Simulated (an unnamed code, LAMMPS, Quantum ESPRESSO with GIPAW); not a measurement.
# What 27Al, 17O and 15N NMR sees in a model silicon aluminium oxynitride glass

The model is a silicon aluminium oxynitride glass of 30 atoms, Si9Al2MgO10N8, relaxed by DFT.

```xyz
30
Lattice="7.0580 0.2175 -0.0747 0.2175 7.0351 -0.0112 -0.0747 -0.0112 6.8128" Properties=species:S:1:pos:R:3 pbc="T T T"
Si    2.2314    4.1665    5.4803
Si    5.3109    0.5263    0.1542
Si    1.6839    2.3312    0.7103
Si    7.1768    5.1320    0.6836
Si    2.6413    0.1692    5.3956
Si    3.4539    2.2118    3.2209
Si    7.0621    6.4605    4.8231
Si    4.1209    4.1134    1.1301
Si    4.8572    6.3279    2.9501
Al    2.1836    6.0596    2.9580
Al    6.3574    1.6299    2.7329
Mg    5.4334    3.6213    5.2564
O     4.0906    6.7914    6.3356
O     0.8642    5.3585    2.1090
O     3.6783    4.1941    6.2858
O     0.6570    1.8874    1.8440
O     5.0421    2.6529    3.5013
O     5.7777    4.2607    0.9850
O     5.3983    1.9461    6.2917
O     2.5041    3.1435    4.2356
O     1.8133    1.2464    6.2902
O     0.1083    0.6044    4.1351
N     3.6780    5.3323    2.2187
N     5.8173    5.5454    4.1202
N     1.0302    3.7440    6.6418
N     1.8417    5.7543    4.8674
N     6.7755    6.4770    6.5089
N     5.2896    0.4265    1.8723
N     3.1571    0.5210    3.7184
N     3.1839    2.6846    1.5701
```

Atoms are numbered through the whole cell, in this order.

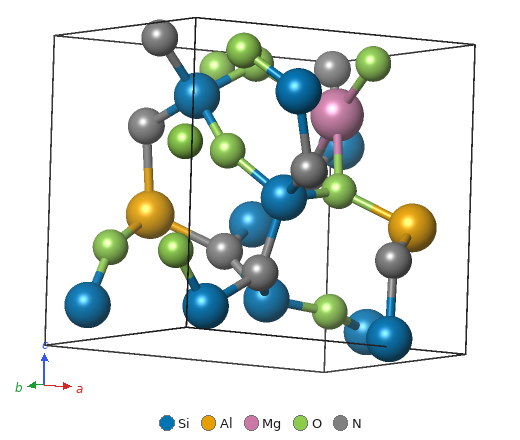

The relaxed model (silicon blue, aluminium orange, magnesium pink, oxygen green, nitrogen grey). Bonds to atoms that aren't drawn are left out. Some periodic images of atoms are drawn too.

```
atom       surroundings                                                  further  mean bond (Å)  bridge angle (°)
Al10              Al[4]  N3O; next 7 Si (an anion bridges three) (a shared edge)          1.889               152
Al11              Al[4]                  NO3; next 5 Si (an anion bridges three)          1.786               139
 O13   bridging Si-O-Si                                                        -          1.644               136
 O14   bridging Al-O-Si                                                        -          1.662               152
 O15   bridging Si-O-Si                                                near 1 Mg          1.678               131
 O16   bridging Al-O-Si                                                        -          1.662               168
 O17   bridging Al-O-Si                                                near 1 Mg          1.753               118
 O18   bridging Si-O-Si                                                        -          1.673               153
 O19  non-bridging Si-O                                                near 1 Mg          1.591                 -
 O20   bridging Si-O-Si                                                        -          1.654               155
 O21   bridging Si-O-Si                                                        -          1.637               155
 O22   bridging Al-O-Si                                                        -          1.690               132
 N23    N on 3 (AlSiSi)                                                        -          1.740                 -
 N24   bridging Si-N-Si                                                near 1 Mg          1.701               117
 N25    N on 3 (SiSiSi)                                                        -          1.760                 -
 N26  N on 4 (AlSiSiSi)                                                        -          1.864                 -
 N27    N on 3 (SiSiSi)                                                        -          1.726                 -
 N28    N on 3 (AlSiSi)                                                        -          1.749                 -
 N29    N on 3 (AlSiSi)                                                        -          1.877                 -
 N30    N on 3 (SiSiSi)                                                        -          1.756                 -
```

Estimate the calculated NMR parameters of the sites listed (PBE; shieldings by GIPAW, field gradients by a separate PAW run).

Shifts follow from reference lines fitted to measured solids with this functional and these files. 17O: δ = (263.5 − σ) / 1.182, zero at liquid water, fitted to 7 measured sites in Al2O3, Li2SO4·H2O, MgO, Na2Si2O5 and SiO2, with a scatter of 5.0 ppm (standard error over the points kept). Those crystals were relaxed in atoms and cell by the unnamed code on the PAW set used for this model (soft_1). The σ that goes into the line is σ_iso plus the shape term of a spherical sample, 8.8 ppm here. No line is used for 25Mg: fewer than four measured compounds were at hand.

σ_iso holds no macroscopic shape term. C_Q is for 27Al, 17O and 14N.

```
atom  σ_iso (ppm)  span (ppm)  δ_iso (ppm)  C_Q (MHz)   η_Q
Al10        494.2        71.6            -      16.59  0.28
Al11        485.4        30.5            -       7.44  0.81
 O13        147.0        33.8         91.1      -6.11  0.36
 O14        168.3        49.2         73.1      -5.29  0.24
 O15        148.3        41.2         90.0      -5.18  0.85
 O16        192.8        54.5         52.4      -4.92  0.29
 O17        165.0        26.2         75.9      -4.44  0.67
 O18        152.9        44.1         86.1      -6.88  0.10
 O19        156.5        47.6         83.1      -4.14  0.09
 O20        172.5        59.6         69.6      -6.76  0.16
 O21        158.4        52.5         81.5      -6.92  0.30
 O22        138.3        54.1         98.5      -3.69  0.25
 N23        131.8        46.5            -       1.59  0.97
 N24        109.7        41.4            -      -2.08  0.86
 N25        137.9        22.3            -      -2.04  0.30
 N26        126.5        18.1            -      -1.36  0.59
 N27        125.4        37.7            -      -2.43  0.32
 N28        133.9        41.2            -       1.99  0.95
 N29        100.0        17.3            -      -1.16  0.33
 N30        124.4        20.5            -      -2.89  0.05
```

Non-bridging oxygens have smaller couplings than bridging ones (mean P_Q 4.1 against 5.7 MHz), as their bonds to the modifiers are more ionic. Al-O-Si bridges have a mean P_Q of 4.7 MHz and Si-O-Si bridges 6.5 MHz, the drop that parts them in ¹⁷O MQMAS. The shares of structural units belong to this one small cell, cooled at 20 K/ps, and are not those of a real glass; strain and the lack of motion tend to raise C_Q of tetrahedral and modifier sites. In tests on four oxide crystals this set-up gave field gradients 4 to 9 % above those of a second PAW code at oxygen, and 6 % below at Al in corundum. The k mesh (2×2×2, shifted) is coarse and was not converged for this cell.

Measured cost of this study's runs, whether or not they are used above (PBE, MgAl2Si9N8O10, 30 atoms, k-mesh 2×2×2), on shared hosts:

| program | run | cutoff | hardware | wall time |
| --- | --- | --- | --- | --- |
| unnamed code | SCF and fields at the nuclei | 420 eV | 4 threads of Arm Neoverse V1 | 8.8 s |

Each time is that of one step. Some steps read the files of earlier runs, which need not all be listed here.

[Logs are printed without paths, hosts, clocks, repeated set-up lines and the standing remarks that a program may print on its own settings, such as how far it seeks lower states.]

[Hosts, paths, dates, database ids (printed as entryN), source tags and the programs' standing remarks are cut or masked in the printed files.]

[Where a shifted k mesh is named, it is that of the shielding runs; field gradients and relaxations by the unnamed code can have run on the unshifted mesh.]

[This study's Quantum ESPRESSO runs used a patched development version (8.0dev).]
